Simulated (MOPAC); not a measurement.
Geometry relaxation, with input and output: C2H10N2Si (part 1 of 2)

C2H10N2Si, computed with PM6, closed shell, in an applied electric field, COSMO solvent toluene (MOPAC 23.2.5).

The geometry comes from this level: GFN2-xTB.

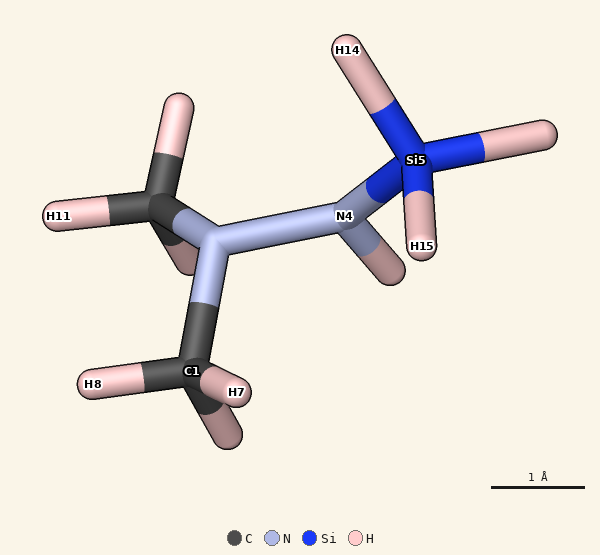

Figure 1. The structure as given in the input (stick view, seen at a tilt; atoms are numbered from 1 in the order of the input). Bond lengths as drawn: C–H 1.09 to 1.10 Å, C–N 1.45 Å, H–N 1.02 Å, H–Si 1.46 to 1.47 Å, N–N 1.41 Å and N–Si 1.72 Å.

### Input file (calc.mop)
```
EPS=2.37 LBFGS GNORM=0.1 CYCLES=200 CHARGE=0 FIELD=(1.0,0,-0.5) SINGLET MOZYME PM6 THREADS=1 AUX(PRECISION=6)
job C2H10N2Si
CN(C)N[SiH3]
C
N 1 r2
C 2 r3 1 a3
N 2 r4 1 a4 3 d4
Si 4 r5 2 a5 1 d5
H 1 r6 2 a6 4 d6
H 1 r7 6 a7 2 d7
H 1 r8 7 a8 6 d8
H 3 r9 2 a9 4 d9
H 3 r10 9 a10 2 d10
H 3 r11 10 a11 9 d11
H 4 r12 2 a12 1 d12
H 5 r13 4 a13 12 d13
H 5 r14 13 a14 4 d14
H 5 r15 14 a15 13 d15

r2 1.448588
r3 1.449257
a3 111.994560
r4 1.408828
a4 111.789380
d4 -123.773230
r5 1.719764
a5 119.121310
d5 -94.307630
r6 1.102758
a6 112.489830
d6 -63.228510
r7 1.088557
a7 108.791170
d7 -120.394390
r8 1.088376
a8 109.033180
d8 118.596460
r9 1.101692
a9 112.539080
d9 65.147220
r10 1.088008
a10 108.851550
d10 120.035880
r11 1.088354
a11 109.199130
d11 -118.886310
r12 1.019237
a12 113.270580
d12 57.125090
r13 1.463198
a13 103.339150
d13 35.520750
r14 1.458685
a14 114.254210
d14 -114.329000
r15 1.473215
a15 109.140840
d15 122.239110
```

Run as:
```bash
mopac calc.mop
```

### Output
```
MOPAC v23.2.5
PM6 CALCULATION RESULTS

 *  PM6        - The PM6 Hamiltonian to be used
 *  SINGLET    - SPIN STATE DEFINED AS A SINGLET
 *  FIELD      - AN EXTERNAL ELECTRIC FIELD IS TO BE USED
 *  MOZYME     - USE LOCALIZED M.O.s IN SOLVING THE SCF EQUATIONS
 *
 *
 *
 *                 CHARGE ON SYSTEM = 0
 *
 *
 *
 *  EPS=2.37   - USE COSMO IMPLICIT SOLVATION MODEL
 *  LBFGS      - USE THE LBFGS GEOMETRY OPTIMIZER
 *  THREADS=1  - MULTI-THREADING NOT USED
 *  CYCLES=    - DO A MAXIMUM OF 200 STEPS
 *  GNORM      - EXIT WHEN GRADIENT NORM DROPS BELOW 0.100
 *  AUX        - OUTPUT AUXILIARY INFORMATION
EPS=2.37 LBFGS GNORM=0.1 CYCLES=200 CHARGE=0 FIELD=(1.0,0,-0.5) SINGLET MOZYME PM6 THREADS=1 AUX(PRECISION=6) SYMMETRY
 job C2H10N2Si
 CN(C)N[SiH3]
  ATOM    CHEMICAL      BOND LENGTH      BOND ANGLE     TWIST ANGLE
 NUMBER    SYMBOL       (ANGSTROMS)      (DEGREES)       (DEGREES)
   (I)                     NA:I           NB:NA:I       NC:NB:NA:I       NA    NB    NC
     1       C          0.00000000       0.0000000       0.0000000        0     0     0
     2       N          1.44858800  *    0.0000000       0.0000000        1     0     0
     3       C          1.44925700  *  111.9945600  *    0.0000000        2     1     0
     4       N          1.40882800  *  111.7893800  * -123.7732300  *     2     1     3
     5      Si          1.71976400  *  119.1213100  *  -94.3076300  *     4     2     1
     6       H          1.10275800  *  112.4898300  *  -63.2285100  *     1     2     4
     7       H          1.08855700  *  108.7911700  * -120.3943900  *     1     6     2
     8       H          1.08837600  *  109.0331800  *  118.5964600  *     1     7     6
     9       H          1.10169200  *  112.5390800  *   65.1472200  *     3     2     4
    10       H          1.08800800  *  108.8515500  *  120.0358800  *     3     9     2
    11       H          1.08835400  *  109.1991300  * -118.8863100  *     3    10     9
    12       H          1.01923700  *  113.2705800  *   57.1250900  *     4     2     1
    13       H          1.46319800  *  103.3391500  *   35.5207500  *     5     4    12
    14       H          1.45868500  *  114.2542100  * -114.3290000  *     5    13     4
    15       H          1.47321500  *  109.1408400  *  122.2391100  *     5    14    13

          CARTESIAN COORDINATES

    NO.       ATOM           X           Y           Z

     1         C          0.0000      0.0000      0.0000
     2         N          1.4486      0.0000      0.0000
     3         C          1.9914      1.3438      0.0000
     4         N          1.9715     -0.7272     -1.0874
     5        Si          2.3870     -2.3813     -0.8658
     6         H         -0.4218      0.5010     -0.8872
     7         H         -0.3476     -1.0314      0.0187
     8         H         -0.3541      0.5101      0.8938
     9         H          1.6736      1.9276     -0.8786
    10         H          3.0771      1.2733      0.0013
    11         H          1.6649      1.8564      0.9029
    12         H          1.6491     -0.3863     -1.9922
    13         H          2.9896     -2.7525     -2.1464
    14         H          3.3118     -2.4084      0.2620
    15         H          1.2590     -3.2870     -0.5874

           Empirical Formula: C2 H10 N2 Si  =    15 atoms

      MOLECULAR POINT GROUP   :   C1

 SINGLET STATE CALCULATION

          NO CHARGES FOUND.

          COMPUTED CHARGE ON SYSTEM: +0, THIS IS THE SAME AS THE CHARGE DEFINED IN THE DATA-SET.

          Geometry optimization using L-BFGS

          THE ELECTRIC FIELD IS   1.00000   0.00000  -0.50000 VOLTS/ANGSTROM

 CYCLE:     1 TIME:   0.020 TIME LEFT:  2.00D  GRAD.:   110.060 HEAT: 0.3389077
 CYCLE:     2 TIME:   0.012 TIME LEFT:  2.00D  GRAD.:   108.526 HEAT: 0.2124403
 CYCLE:     3 TIME:   0.012 TIME LEFT:  2.00D  GRAD.:    26.276 HEAT: -4.879734
 CYCLE:     4 TIME:   0.012 TIME LEFT:  2.00D  GRAD.:   109.328 HEAT: 0.2178682
 CYCLE:     5 TIME:   0.012 TIME LEFT:  2.00D  GRAD.:    26.155 HEAT: -4.890913
 CYCLE:     6 TIME:   0.012 TIME LEFT:  2.00D  GRAD.:    18.822 HEAT: -5.447321
 CYCLE:     7 TIME:   0.016 TIME LEFT:  2.00D  GRAD.:    16.736 HEAT: -6.340939
 CYCLE:     8 TIME:   0.012 TIME LEFT:  2.00D  GRAD.:    14.745 HEAT: -6.916712
 CYCLE:     9 TIME:   0.016 TIME LEFT:  2.00D  GRAD.:    15.943 HEAT: -7.731845
 CYCLE:    10 TIME:   0.016 TIME LEFT:  2.00D  GRAD.:    22.697 HEAT: -7.865035
[... 109 lines of further cycles ...]
 CYCLE:   120 TIME:   0.008 TIME LEFT:  2.00D  GRAD.:     0.167 HEAT: -15.56738
 CYCLE:   121 TIME:   0.012 TIME LEFT:  2.00D  GRAD.:     0.292 HEAT: -15.56548
 CYCLE:   122 TIME:   0.012 TIME LEFT:  2.00D  GRAD.:     0.266 HEAT: -15.56540
 CYCLE:   123 TIME:   0.012 TIME LEFT:  2.00D  GRAD.:     1.155 HEAT: -15.56574
 CYCLE:   124 TIME:   0.008 TIME LEFT:  2.00D  GRAD.:     1.051 HEAT: -15.56536
 CYCLE:   125 TIME:   0.012 TIME LEFT:  2.00D  GRAD.:     0.893 HEAT: -15.56614
 CYCLE:   126 TIME:   0.012 TIME LEFT:  2.00D  GRAD.:     0.576 HEAT: -15.56618
 CYCLE:   127 TIME:   0.008 TIME LEFT:  2.00D  GRAD.:     0.319 HEAT: -15.56636
 CYCLE:   128 TIME:   0.012 TIME LEFT:  2.00D  GRAD.:     0.204 HEAT: -15.56673
 CYCLE:   129 TIME:   0.012 TIME LEFT:  2.00D  GRAD.:     0.083 HEAT: -15.56732

 -------------------------------------------------------------------------------
 EPS=2.37 LBFGS GNORM=0.1 CYCLES=200 CHARGE=0 FIELD=(1.0,0,-0.5) SINGLET MOZYME PM6 THREADS=1 AUX(PRECISION=6) SYMMETRY
 job C2H10N2Si
 CN(C)N[SiH3]

     HERBERTS TEST WAS SATISFIED IN BFGS
     SCF FIELD WAS ACHIEVED

                              PM6 CALCULATION

          FINAL HEAT OF FORMATION =        -15.56732 KCAL/MOL =     -65.13365 KJ/MOL
          VAN DER WAALS AREA      =        143.95 SQUARE ANGSTROMS

          DIELECTRIC ENERGY       =         -0.29624 EV
          COSMO AREA              =        143.95 SQUARE ANGSTROMS
          COSMO VOLUME            =        138.62 CUBIC ANGSTROMS

          GRADIENT NORM           =          0.08303          =       0.02144 PER ATOM
          NO. OF FILLED LEVELS    =         16
          MOLECULAR WEIGHT        =         90.1999         POINT GROUP:  C1

          MOLECULAR DIMENSIONS (Angstroms)

            Atom       Atom       Distance
            H    13    H     8     5.85496
            H    10    H     7     4.10961
            H     9    H    15     2.60350

          SCF CALCULATIONS        =        129

          WALL-CLOCK TIME         =      1.551 SECONDS
          COMPUTATION TIME        =      1.551 SECONDS

  ATOM    CHEMICAL      BOND LENGTH      BOND ANGLE     TWIST ANGLE
 NUMBER    SYMBOL       (ANGSTROMS)      (DEGREES)       (DEGREES)
   (I)                     NA:I           NB:NA:I       NC:NB:NA:I       NA    NB    NC
     1       C          0.00000000       0.0000000       0.0000000        0     0     0
     2       N          1.49226873  *    0.0000000       0.0000000        1     0     0
     3       C          1.49911342  *  108.5012799  *    0.0000000        2     1     0
     4       N          1.44953109  *  109.8141979  * -120.3867727  *     2     1     3
     5      Si          1.68586796  *  134.3966029  *  154.3848010  *     4     2     1
     6       H          1.10075356  *  117.4055896  *  -68.7462910  *     1     2     4
     7       H          1.10906063  *  108.6535291  * -128.6928873  *     1     6     2
     8       H          1.12234148  *  102.4693935  *  111.8769299  *     1     7     6
     9       H          1.10136283  *  115.0615663  *   62.8338630  *     3     2     4
    10       H          1.09504406  *  111.2819667  *  127.4531187  *     3     9     2
    11       H          1.11903000  *  107.0770752  * -114.5228300  *     3    10     9
    12       H          1.05714370  *  108.2836172  *  -33.5396695  *     4     2     1
    13       H          1.47160319  *  105.5831688  *    0.6237902  *     5     4    12
    14       H          1.46917967  *  107.3001759  * -124.5655644  *     5    13     4
    15       H          1.47255008  *  104.1663689  *  113.5056029  *     5    14    13

                             CARTESIAN COORDINATES

   1    C        0.000000000     0.000000000     0.000000000
   2    N        1.492268734     0.000000000     0.000000000
   3    C        1.967976160     1.421634096     0.000000000
   4    N        1.983617825    -0.689813874    -1.176381430
   5   Si        3.405305915    -0.615636159    -2.079404911
   6    H       -0.506661889     0.606454631    -0.766266873
   7    H       -0.419904130    -1.026193535    -0.024956445
   8    H       -0.362344471     0.386102852     0.989586511
   9    H        1.605901360     2.034745853    -0.840235616
  10    H        3.058330646     1.471958917     0.087840823
  11    H        1.541955983     1.899180980     0.917978175
  12    H        1.308920106    -1.469510090    -1.409640078
  13    H        3.323743128    -1.729754147    -3.037373891
  14    H        3.617908271     0.613421918    -2.855745937
  15    H        4.655946577    -0.783298593    -1.320332472

           Empirical Formula: C2 H10 N2 Si  =    15 atoms

              NET ATOMIC CHARGES AND DIPOLE CONTRIBUTIONS

  ATOM NO.   TYPE          CHARGE      No. of ELECS.   s-Pop       p-Pop       d-Pop
    1          C          -0.439813        4.4398     1.10490     3.33491
    2          N          -0.058865        5.0589     1.66456     3.39431
    3          C          -0.400670        4.4007     1.09866     3.30201
    4          N          -0.344538        5.3445     1.49695     3.84759
    5         Si           0.014242        3.9858     1.12820     1.77879     1.07877
    6          H           0.186895        0.8131     0.81310
    7          H           0.211078        0.7889     0.78892
    8          H           0.249673        0.7503     0.75033
    9          H           0.156829        0.8432     0.84317
   10          H           0.121715        0.8783     0.87828
   11          H           0.221737        0.7783     0.77826
   12          H           0.309853        0.6901     0.69015
   13          H          -0.045482        1.0455     1.04548
   14          H          -0.077958        1.0780     1.07796
   15          H          -0.104696        1.1047     1.10470
 DIPOLE           X         Y         Z       TOTAL
 POINT-CHG.    -6.408     1.102     2.973     7.150
 HYBRID        -0.441     0.481    -0.277     0.709
 SUM           -6.849     1.582     2.696     7.529

          ATOMIC ORBITAL ELECTRON POPULATIONS

     Atom    s        px        py        pz      x^2-y^2     xz        z^2       yz        xy
    1  C   1.10490   0.85433   1.23551   1.24507
    2  N   1.66456   1.16299   1.13194   1.09938
    3  C   1.09866   1.11343   0.97175   1.21682
    4  N   1.49695   1.29139   1.30484   1.25136
    5 Si   1.12820   0.53544   0.66309   0.58026   0.30666   0.25410   0.12016   0.29321   0.10464
    6  H   0.81310
    7  H   0.78892
    8  H   0.75033
    9  H   0.84317
   10  H   0.87828
   11  H   0.77826
   12  H   0.69015
   13  H   1.04548
   14  H   1.07796
   15  H   1.10470

 *                    *
 * JOB ENDED NORMALLY *
 *                    *

 TOTAL JOB TIME:             1.55 SECONDS

 == MOPAC DONE ==
```

### Trajectory as extended XYZ (Å, eV, eV/Å), 14 of the 129 frames kept, from step=0 to step=128
```
15
Properties=species:S:1:pos:R:3 step=0 energy=0.01470
C     0.0000    0.0000    0.0000
N     1.4486    0.0000    0.0000
C     1.9914    1.3438    0.0000
N     1.9715   -0.7272   -1.0874
Si    2.3870   -2.3813   -0.8658
H    -0.4218    0.5010   -0.8872
H    -0.3476   -1.0314    0.0187
H    -0.3541    0.5101    0.8938
H     1.6736    1.9276   -0.8786
H     3.0771    1.2733    0.0013
H     1.6649    1.8564    0.9029
H     1.6491   -0.3863   -1.9922
H     2.9896   -2.7525   -2.1464
H     3.3118   -2.4084    0.2620
H     1.2590   -3.2870   -0.5874
```
